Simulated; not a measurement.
**Geometry relaxation, with input and output: Si3H7**

- system: Si3H7, multiplicity 2, SMILES [SiH3][SiH][SiH3]
- method: HF/STO-3G, UHF

The geometry comes from this level: PBE0-D4/def2-TZVP. Figures and captions count atoms from 1; the log counts them from 0 in places.

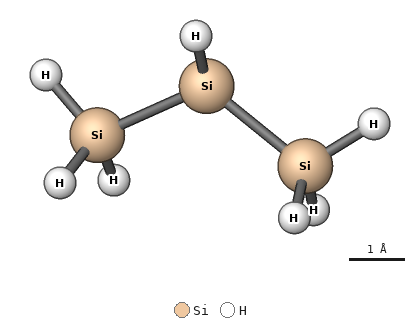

Figure 1. The input geometry (ball-and-stick view, seen at a tilt). Bond lengths as drawn: H–Si 1.49 Å and Si–Si 2.32 Å.

### The input
```yaml
crystal:
  periodic: [false, false, false]
  atoms:
    - {symbol: Si, position_ang: [-1.326900, 0.854900, -1.209200]}
    - {symbol: Si, position_ang: [0.719400, -0.131600, -0.719600]}
    - {symbol: Si, position_ang: [1.000400, -1.003300, 1.416100]}
    - {symbol: H, position_ang: [-2.411900, -0.065200, -0.777100]}
    - {symbol: H, position_ang: [-1.443700, 1.089800, -2.673000]}
    - {symbol: H, position_ang: [-1.505500, 2.157900, -0.508900]}
    - {symbol: H, position_ang: [1.885800, 0.672200, -1.184600]}
    - {symbol: H, position_ang: [-0.178100, -1.849500, 1.741300]}
    - {symbol: H, position_ang: [1.115000, 0.064100, 2.449300]}
    - {symbol: H, position_ang: [2.228500, -1.840300, 1.468800]}
basis:
  gaussian:
    orbitals: STO-3G
total_charge: 0
magnetization:
  spin_polarized: true
  initial_magnetization: 1
hamiltonian:
  xc: hf
relax:
  f_tol: 0.002
output: {orbitals: {seedname: orbitals}}
```

Run on 1 thread of AMD EPYC (Zen 5), 64 GiB of memory available, shared host.

Run as:
```bash
dft run molecule.yaml --threads 1 --pin off --max-ram 3480MiB --events-out events.jsonl --progress --plain --runs-dir runs
```

### The program's output
```
The last accepted step is kept in runs//last_step.txt (removed where the run ends without a failure and the disk answers)
Functional definition: HF
  name "HF"
  exchange = exact_x
  correlation = 0
425 factors; integrals over basis functions are off by at most 1.0e-5 eV
mean field evaluation 1: about -23423.9439 eV, gradient 8.1e0 eV
mean field evaluation 2: about -23423.9728 eV, gradient 8.1e0 eV
mean field evaluation 4: about -23424.8184 eV, gradient 7.5e-1 eV
mean field evaluation 8: about -23424.8351 eV, gradient 6.3e-3 eV
mean field -23424.83505177 eV, -860.8468102290 hartree, gradient 1.6e-5 eV, S^2 0.756917; 0 other end points of the search recorded, 0 dependent functions left out
the calculation of the forces begins
reference -23424.83505177 eV, -860.8468102290 hartree; 25, 24 occupied and 9, 10 virtual orbitals, 425 factors
relax step   1: F+E_penalty+E_count = -23424.83505177 eV  Δ(F+E_penalty+E_count) = +0.000e0 eV  max|allowed force component| = 1.668e0 eV/Å  Δτ_max = 0.0000 Å  (30 SCF iters, accepted)
these checks for a lower state are left out or cut short: starts, cluster_reference, orbital_swaps, neighbouring_geometries, increment
425 factors; integrals over basis functions are off by at most 1.3e-5 eV
mean field evaluation 16: about -23425.3160 eV, gradient 1.7e-5 eV
mean field -23425.31597281 eV, -860.8644837513 hartree, gradient 1.7e-5 eV, S^2 0.754071; 0 other end points of the search recorded, 0 dependent functions left out
[... from here on the field's lines of each further geometry are left out, up to the last ...]
relax step   2: F+E_penalty+E_count = -23425.31597281 eV  Δ(F+E_penalty+E_count) = -4.809e-1 eV  max|allowed force component| = 1.143e0 eV/Å  Δτ_max = 0.1971 Å  (28 SCF iters, accepted)
relax step   3: F+E_penalty+E_count = -23425.42016213 eV  Δ(F+E_penalty+E_count) = -1.042e-1 eV  max|allowed force component| = 2.030e-1 eV/Å  Δτ_max = 0.0604 Å  (30 SCF iters, accepted)
relax step   4: F+E_penalty+E_count = -23425.42305531 eV  Δ(F+E_penalty+E_count) = -2.893e-3 eV  max|allowed force component| = 4.893e-2 eV/Å  Δτ_max = 0.0125 Å  (24 SCF iters, accepted)
relax step   5: F+E_penalty+E_count = -23425.42270668 eV  Δ(F+E_penalty+E_count) = +3.486e-4 eV  max|allowed force component| = 8.883e-2 eV/Å  Δτ_max = 0.0555 Å  (23 SCF iters, rejected (line search))
relax step   6: F+E_penalty+E_count = -23425.42428148 eV  Δ(F+E_penalty+E_count) = -1.226e-3 eV  max|allowed force component| = 1.158e-2 eV/Å  Δτ_max = 0.0272 Å  (24 SCF iters, accepted)
relax step   7: F+E_penalty+E_count = -23425.42447047 eV  Δ(F+E_penalty+E_count) = -1.890e-4 eV  max|allowed force component| = 1.686e-2 eV/Å  Δτ_max = 0.0161 Å  (22 SCF iters, accepted)
relax step   8: F+E_penalty+E_count = -23425.42475774 eV  Δ(F+E_penalty+E_count) = -2.873e-4 eV  max|allowed force component| = 4.327e-3 eV/Å  Δτ_max = 0.0206 Å  (24 SCF iters, accepted)
relax step   9: F+E_penalty+E_count = -23425.42519006 eV  Δ(F+E_penalty+E_count) = -4.323e-4 eV  max|allowed force component| = 4.146e-2 eV/Å  Δτ_max = 0.0741 Å  (29 SCF iters, accepted)
relax step  10: F+E_penalty+E_count = -23425.42533761 eV  Δ(F+E_penalty+E_count) = -1.476e-4 eV  max|allowed force component| = 2.637e-2 eV/Å  Δτ_max = 0.0061 Å  (25 SCF iters, accepted)
relax step  11: F+E_penalty+E_count = -23425.42542768 eV  Δ(F+E_penalty+E_count) = -9.007e-5 eV  max|allowed force component| = 9.275e-3 eV/Å  Δτ_max = 0.0113 Å  (24 SCF iters, accepted)
relax step  12: F+E_penalty+E_count = -23425.42546087 eV  Δ(F+E_penalty+E_count) = -3.319e-5 eV  max|allowed force component| = 1.038e-2 eV/Å  Δτ_max = 0.0187 Å  (22 SCF iters, accepted)
relax step  13: F+E_penalty+E_count = -23425.42547607 eV  Δ(F+E_penalty+E_count) = -1.520e-5 eV  max|allowed force component| = 3.898e-3 eV/Å  Δτ_max = 0.0040 Å  (25 SCF iters, accepted)
relax step  14: F+E_penalty+E_count = -23425.42547608 eV  Δ(F+E_penalty+E_count) = -1.233e-8 eV  max|allowed force component| = 3.887e-3 eV/Å  Δτ_max = 0.0020 Å  (26 SCF iters, accepted)
the calculation of the forces begins
reference -23425.42547745 eV, -860.8685079726 hartree; 25, 24 occupied and 9, 10 virtual orbitals, 425 factors
relax step  15: F+E_penalty+E_count = -23425.42547745 eV  Δ(F+E_penalty+E_count) = -1.367e-6 eV  max|allowed force component| = 1.902e-3 eV/Å  Δτ_max = 0.0005 Å  (25 SCF iters, accepted)
425 factors; integrals over basis functions are off by at most 1.2e-5 eV
mean field evaluation 96: about -23425.4255 eV, gradient 4.8e-3 eV
```

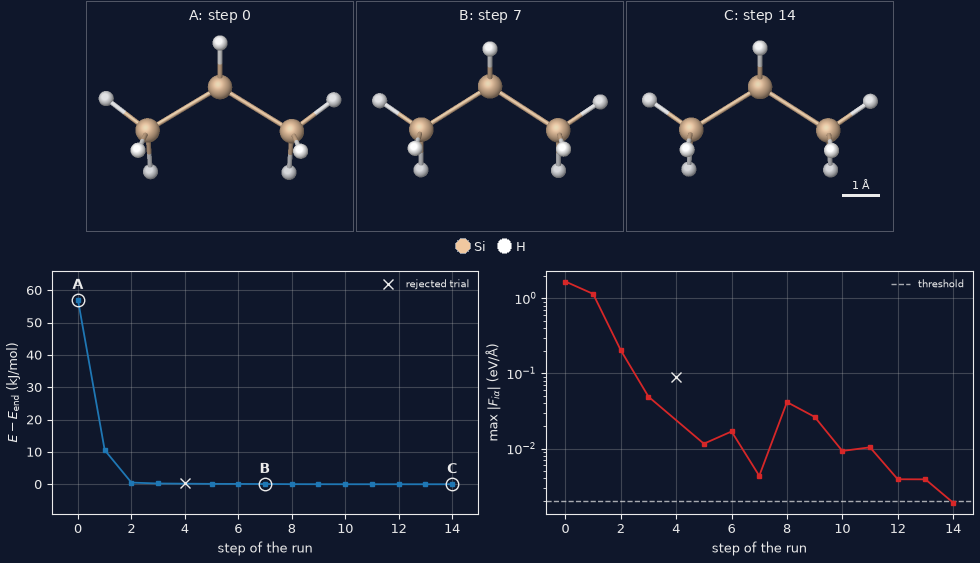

Figure 2. Frames of the relaxation (ball-and-stick view, seen at a tilt) above the curves, on which the letters mark them (the first geometry is step 0 here and step 1 in the log).

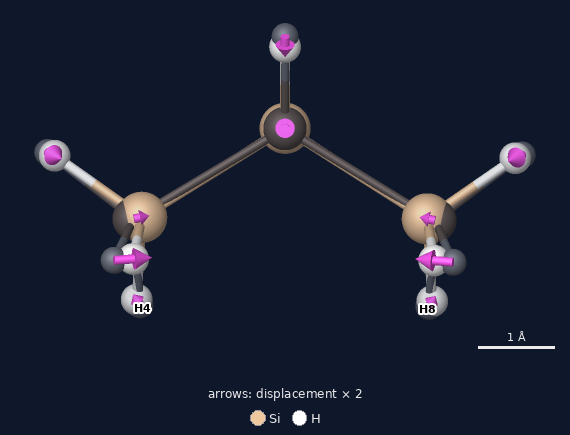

Figure 3. Start (faint) and end (solid) with the displacements as pink arrows, magnified 2 times (ball-and-stick view, seen at a tilt). The two geometries are laid on each other by the best rigid fit. The energy falls by 57.0 kJ/mol in 14 geometry steps. The largest force component goes from 1.7 to 0.0019 eV/Å. The line search rejected the trial step at point 4 (counted from 0) and went back. The largest moves after the best rigid fit, 0.26 Å, are those of H6 and H9. Largest moves by element: H 0.26 Å, Si 0.16 Å. Distances before and after: Si1–Si2 2.324 → 2.242 Å, Si1–H6 1.490 → 1.425 Å, Si1–H4 1.487 → 1.424 Å. Among the angles that change: Si1–Si2–H7 113.2° → 108.6°, Si1–Si2–Si3 117.3° → 114.4°, Si2–Si1–H4 108.6° → 111.4°. (Atoms are counted from 1 in the order of the input.)

```
mean field -23425.42547745 eV, -860.8685079726 hartree, gradient 1.8e-5 eV, S^2 0.754553; 1 other end points of the search recorded, 0 dependent functions left out
the calculation of the forces begins
reference -23425.42547745 eV, -860.8685079726 hartree; 25, 24 occupied and 9, 10 virtual orbitals, 425 factors
Total energy: -23425.42547745 eV, -860.8685079726 hartree
Atom 0 at    -1.253457     0.802924    -1.158570 Å, force    -0.001408     0.000572    -0.000069 eV/Å
Atom 1 at     0.675361    -0.275673    -0.782555 Å, force     0.001902    -0.000186    -0.001305 eV/Å
Atom 2 at     0.955669    -0.960759     1.333395 Å, force    -0.000204    -0.000487     0.001286 eV/Å
Atom 3 at    -2.376011    -0.013109    -0.840337 Å, force    -0.000196     0.000046    -0.000092 eV/Å
Atom 4 at    -1.377592     1.182750    -2.525335 Å, force    -0.000045     0.000097     0.000225 eV/Å
Atom 5 at    -1.360798     1.989836    -0.376717 Å, force    -0.000017     0.000065    -0.000189 eV/Å
Atom 6 at     1.757488     0.591554    -1.128037 Å, force    -0.000123    -0.000073    -0.000084 eV/Å
Atom 7 at    -0.089648    -1.838589     1.738416 Å, force     0.000071    -0.000128     0.000170 eV/Å
Atom 8 at     0.966853     0.131198     2.249408 Å, force     0.000139    -0.000019     0.000008 eV/Å
Atom 9 at     2.185135    -1.661131     1.493431 Å, force    -0.000119     0.000113     0.000050 eV/Å
Dipole moment:     0.052133    -0.111756    -0.125344 e Å
```

### Trajectory as extended XYZ (Å, eV, eV/Å), 15 frames, from step=1 to step=15
```
10
Properties=species:S:1:pos:R:3:forces:R:3 step=1 energy=-23424.83505
Si   -1.3269    0.8549   -1.2092    0.1384   0.0933   0.1649
Si    0.7194   -0.1316   -0.7196    0.1423   0.4093   0.1629
Si    1.0004   -1.0033    1.4161   -0.0344   0.2278  -0.0285
H    -2.4119   -0.0652   -0.7771    1.1107   1.1374  -0.5561
H    -1.4437    1.0898   -2.6730    0.0201  -0.2440   1.6680
H    -1.5055    2.1579   -0.5089    0.0933  -1.4808  -0.8428
H     1.8858    0.6722   -1.1846   -1.3234  -0.6534   0.7105
H    -0.1781   -1.8495    1.7413    1.4027   0.9064  -0.2265
H     1.1150    0.0641    2.4493   -0.1277  -1.3013  -1.0946
H     2.2285   -1.8403    1.4688   -1.4220   0.9053   0.0423
10
Properties=species:S:1:pos:R:3:forces:R:3 step=2 energy=-23425.31597
Si   -1.2183    0.8062   -1.1446   -1.1433   0.0275  -0.4513
Si    0.6870   -0.2486   -0.7737    0.9182   0.8866  -0.1861
Si    0.9575   -0.9312    1.3099    0.0083  -0.8906   0.8459
H    -2.3237   -0.0070   -0.7727   -0.0126  -0.1087   0.0891
H    -1.3912    1.0494   -2.5326    0.0893   0.0494  -0.1659
H    -1.4426    2.0545   -0.5047    0.3581   0.0991   0.2254
H     1.7478    0.6957   -1.0458   -0.2597  -0.4160  -0.0639
H    -0.1221   -1.7657    1.7095   -0.1330  -0.0130  -0.0459
H     1.0748    0.0432    2.3369   -0.0089   0.3914  -0.1878
H     2.1138   -1.7474    1.4208    0.1837  -0.0257  -0.0597
10
Properties=species:S:1:pos:R:3:forces:R:3 step=3 energy=-23425.42016
Si   -1.2588    0.8005   -1.1701   -0.1010   0.1240   0.0383
Si    0.6959   -0.1969   -0.7450    0.1934  -0.0449  -0.2030
Si    0.9615   -0.9724    1.3346    0.0066   0.0380   0.1596
H    -2.3585   -0.0160   -0.7827    0.0058  -0.0145   0.0336
H    -1.4108    1.0675   -2.5598    0.0231   0.0254  -0.0215
H    -1.3886    2.0432   -0.4800   -0.0061  -0.0504  -0.0321
H     1.7675    0.7023   -1.0584   -0.1227  -0.0556   0.0693
H    -0.1301   -1.7960    1.7297   -0.0323   0.0157  -0.0091
H     1.0663    0.0817    2.2912   -0.0046  -0.0514  -0.0303
H     2.1387   -1.7648    1.4437    0.0378   0.0137  -0.0048
10
Properties=species:S:1:pos:R:3:forces:R:3 step=4 energy=-23425.42305
Si   -1.2591    0.8015   -1.1701   -0.0145   0.0109   0.0097
Si    0.6974   -0.2064   -0.7531    0.0355  -0.0247  -0.0489
Si    0.9620   -0.9720    1.3354   -0.0061   0.0042   0.0192
H    -2.3554   -0.0178   -0.7771   -0.0046   0.0056  -0.0037
H    -1.4068    1.0723   -2.5604   -0.0103   0.0071   0.0028
H    -1.3896    2.0423   -0.4804    0.0097  -0.0121   0.0030
H     1.7601    0.7007   -1.0530   -0.0067   0.0102   0.0131
H    -0.1344   -1.7918    1.7269    0.0045  -0.0017   0.0066
H     1.0659    0.0804    2.2914   -0.0059   0.0004  -0.0146
H     2.1430   -1.7602    1.4435   -0.0015   0.0001   0.0128
10
Properties=species:S:1:pos:R:3:forces:R:3 step=5 energy=-23425.42271 accepted=F
Si   -1.2458    0.7891   -1.1557   -0.0412   0.0070  -0.0888
Si    0.7146   -0.2304   -0.7853   -0.0537   0.0511   0.0838
Si    0.9482   -0.9627    1.3192    0.0599  -0.0736   0.0251
H    -2.3429   -0.0309   -0.7654    0.0148   0.0007  -0.0001
H    -1.4120    1.0899   -2.5375   -0.0239   0.0131  -0.0039
H    -1.3615    2.0163   -0.4402    0.0214  -0.0100   0.0147
H     1.7664    0.6956   -1.0623    0.0250  -0.0039  -0.0250
H    -0.1468   -1.7850    1.7106    0.0051   0.0085  -0.0111
H     1.0293    0.1062    2.2585   -0.0102   0.0153  -0.0210
H     2.1333   -1.7391    1.4613    0.0027  -0.0082   0.0262
10
Properties=species:S:1:pos:R:3:forces:R:3 step=6 energy=-23425.42428
Si   -1.2543    0.7963   -1.1677   -0.0102  -0.0002   0.0024
Si    0.7044   -0.2179   -0.7674   -0.0007  -0.0038  -0.0021
Si    0.9587   -0.9707    1.3288   -0.0052  -0.0043   0.0081
H    -2.3510   -0.0222   -0.7741   -0.0005   0.0018  -0.0030
H    -1.4155    1.0848   -2.5529    0.0031  -0.0004   0.0039
H    -1.3737    2.0293   -0.4626    0.0057  -0.0048   0.0051
H     1.7609    0.6999   -1.0543    0.0116   0.0054  -0.0065
H    -0.1378   -1.7900    1.7212    0.0031  -0.0011   0.0011
H     1.0499    0.0929    2.2732   -0.0047   0.0036  -0.0068
H     2.1414   -1.7534    1.4589   -0.0023   0.0038  -0.0022
10
Properties=species:S:1:pos:R:3:forces:R:3 step=7 energy=-23425.42447
Si   -1.2521    0.7937   -1.1643    0.0052   0.0045  -0.0103
Si    0.7074   -0.2228   -0.7735   -0.0169  -0.0047   0.0116
Si    0.9554   -0.9689    1.3259    0.0121  -0.0009  -0.0025
H    -2.3494   -0.0251   -0.7736    0.0000  -0.0032  -0.0008
H    -1.4156    1.0914   -2.5473   -0.0020   0.0034   0.0007
H    -1.3666    2.0218   -0.4503   -0.0005   0.0001   0.0035
H     1.7641    0.6953   -1.0605    0.0052  -0.0002  -0.0047
H    -0.1393   -1.7904    1.7183   -0.0011  -0.0022  -0.0020
H     1.0385    0.1002    2.2646   -0.0028   0.0019   0.0008
H     2.1406   -1.7462    1.4638    0.0007   0.0013   0.0038
10
Properties=species:S:1:pos:R:3:forces:R:3 step=8 energy=-23425.42476
Si   -1.2522    0.7954   -1.1634    0.0031   0.0027  -0.0018
Si    0.7028   -0.2299   -0.7745    0.0007  -0.0043  -0.0036
Si    0.9556   -0.9674    1.3271    0.0037   0.0021  -0.0009
H    -2.3517   -0.0251   -0.7824   -0.0029   0.0008  -0.0020
H    -1.4116    1.1057   -2.5440    0.0005   0.0020   0.0006
H    -1.3659    2.0172   -0.4384   -0.0022   0.0003   0.0020
H     1.7649    0.6788   -1.0728   -0.0027  -0.0030   0.0002
H    -0.1332   -1.7970    1.7190    0.0011  -0.0024   0.0025
H     1.0271    0.1054    2.2627   -0.0020   0.0002   0.0022
H     2.1471   -1.7341    1.4699    0.0008   0.0017   0.0009
10
Properties=species:S:1:pos:R:3:forces:R:3 step=9 energy=-23425.42519
Si   -1.2528    0.8007   -1.1595   -0.0105   0.0164  -0.0081
Si    0.6860   -0.2591   -0.7803    0.0369   0.0140  -0.0229
Si    0.9553   -0.9623    1.3314    0.0118  -0.0013   0.0170
H    -2.3654   -0.0211   -0.8187    0.0124   0.0179  -0.0069
H    -1.3925    1.1592   -2.5317    0.0064  -0.0105   0.0336
H    -1.3627    1.9992   -0.3944   -0.0028  -0.0208  -0.0131
H     1.7652    0.6185   -1.1158   -0.0415  -0.0251   0.0191
H    -0.1073   -1.8243    1.7278    0.0187   0.0124   0.0005
H     0.9846    0.1243    2.2545   -0.0021  -0.0210  -0.0121
H     2.1727   -1.6862    1.4897   -0.0294   0.0181  -0.0073
10
Properties=species:S:1:pos:R:3:forces:R:3 step=10 energy=-23425.42534
Si   -1.2530    0.8005   -1.1601   -0.0111   0.0097  -0.0065
Si    0.6850   -0.2605   -0.7804    0.0264   0.0202  -0.0087
Si    0.9557   -0.9628    1.3313    0.0065  -0.0047   0.0134
H    -2.3673   -0.0187   -0.8199    0.0078   0.0096  -0.0046
H    -1.3906    1.1577   -2.5324    0.0034  -0.0053   0.0213
H    -1.3625    1.9996   -0.3963    0.0010  -0.0144  -0.0087
H     1.7619    0.6208   -1.1112   -0.0261  -0.0208   0.0082
H    -0.1057   -1.8246    1.7305    0.0111   0.0066  -0.0005
H     0.9864    0.1235    2.2544   -0.0008  -0.0128  -0.0107
H     2.1730   -1.6864    1.4872   -0.0181   0.0119  -0.0032
10
Properties=species:S:1:pos:R:3:forces:R:3 step=11 energy=-23425.42543
Si   -1.2537    0.8012   -1.1603   -0.0052   0.0085  -0.0005
Si    0.6809   -0.2660   -0.7806    0.0055   0.0029  -0.0038
Si    0.9559   -0.9630    1.3323    0.0042   0.0022   0.0093
H    -2.3728   -0.0146   -0.8288    0.0059   0.0002  -0.0009
H    -1.3849    1.1661   -2.5307    0.0017  -0.0016   0.0073
H    -1.3615    1.9963   -0.3907   -0.0003  -0.0056  -0.0041
H     1.7586    0.6118   -1.1148   -0.0083  -0.0081   0.0024
H    -0.0983   -1.8309    1.7364    0.0025   0.0029  -0.0049
H     0.9807    0.1257    2.2522    0.0000  -0.0058  -0.0036
H     2.1780   -1.6776    1.4882   -0.0059   0.0044  -0.0013
10
Properties=species:S:1:pos:R:3:forces:R:3 step=12 energy=-23425.42546
Si   -1.2535    0.8026   -1.1587   -0.0034  -0.0007  -0.0057
Si    0.6762   -0.2748   -0.7828    0.0003   0.0104   0.0090
Si    0.9557   -0.9610    1.3331    0.0014  -0.0067   0.0012
H    -2.3757   -0.0132   -0.8382    0.0026   0.0026  -0.0002
H    -1.3784    1.1792   -2.5264   -0.0012   0.0003   0.0046
H    -1.3608    1.9915   -0.3795    0.0017  -0.0052  -0.0020
H     1.7570    0.5957   -1.1243    0.0006  -0.0027  -0.0040
H    -0.0912   -1.8372    1.7380    0.0026   0.0026   0.0004
H     0.9698    0.1304    2.2501   -0.0007  -0.0030  -0.0049
H     2.1839   -1.6641    1.4917   -0.0037   0.0024   0.0015
10
Properties=species:S:1:pos:R:3:forces:R:3 step=13 energy=-23425.42548
Si   -1.2536    0.8030   -1.1589   -0.0010  -0.0013   0.0016
Si    0.6754   -0.2753   -0.7823   -0.0030  -0.0003   0.0013
Si    0.9559   -0.9611    1.3336   -0.0014   0.0003   0.0002
H    -2.3761   -0.0129   -0.8401    0.0004   0.0007  -0.0002
H    -1.3779    1.1819   -2.5259    0.0004   0.0000   0.0004
H    -1.3610    1.9905   -0.3779    0.0003  -0.0011  -0.0006
H     1.7570    0.5927   -1.1269    0.0039   0.0016  -0.0014
H    -0.0897   -1.8386    1.7388    0.0005   0.0006  -0.0003
H     0.9679    0.1307    2.2498    0.0000  -0.0009  -0.0009
H     2.1851   -1.6621    1.4930   -0.0002   0.0004  -0.0001
10
Properties=species:S:1:pos:R:3:forces:R:3 step=14 energy=-23425.42548
Si   -1.2535    0.8028   -1.1584    0.0014   0.0021  -0.0019
Si    0.6757   -0.2754   -0.7827   -0.0039  -0.0036   0.0021
Si    0.9555   -0.9607    1.3334    0.0021   0.0002  -0.0002
H    -2.3762   -0.0131   -0.8402    0.0014  -0.0003   0.0002
H    -1.3776    1.1825   -2.5252   -0.0008   0.0001   0.0006
H    -1.3609    1.9899   -0.3767   -0.0001  -0.0007  -0.0003
H     1.7579    0.5915   -1.1283    0.0005   0.0020   0.0001
H    -0.0898   -1.8386    1.7384    0.0002   0.0006  -0.0007
H     0.9668    0.1312    2.2495   -0.0002  -0.0005  -0.0005
H     2.1850   -1.6611    1.4933   -0.0006   0.0001   0.0006
10
Properties=species:S:1:pos:R:3:forces:R:3 step=15 energy=-23425.42548
Si   -1.2535    0.8029   -1.1586   -0.0014   0.0006  -0.0001
Si    0.6754   -0.2757   -0.7826    0.0019  -0.0002  -0.0013
Si    0.9557   -0.9608    1.3334   -0.0002  -0.0005   0.0013
H    -2.3760   -0.0131   -0.8403   -0.0002   0.0000  -0.0001
H    -1.3776    1.1827   -2.5253    0.0000   0.0001   0.0002
H    -1.3608    1.9898   -0.3767    0.0000   0.0001  -0.0002
H     1.7575    0.5916   -1.1280   -0.0001  -0.0001  -0.0001
H    -0.0896   -1.8386    1.7384    0.0001  -0.0001   0.0002
H     0.9669    0.1312    2.2494    0.0001   0.0000   0.0000
H     2.1851   -1.6611    1.4934   -0.0001   0.0001   0.0001
```

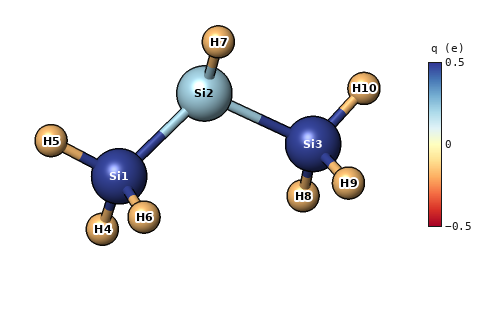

Figure 4. Mulliken charges, as the colour of each atom (ball-and-stick view, seen at a tilt; atoms are numbered from 1 in the order of the input). By element: Si +0.21 to +0.47 and H −0.17 to −0.16 e.

### Key numbers

| quantity | value |
| --- | --- |
| outcome | converged |
| total energy | −860.868508 hartree |
| basis functions | 34 |
| largest force | 0.002 eV/Å |
| ⟨S²⟩ | 0.755 |
| SCF solution under orbital rotations | stable |
| HOMO (either spin) | −6.26 eV |
| LUMO (either spin) | 6.04 eV |
| dipole moment | 0.84 D |
| wall time | 3.9 s |
| peak memory | 0.11 GiB |
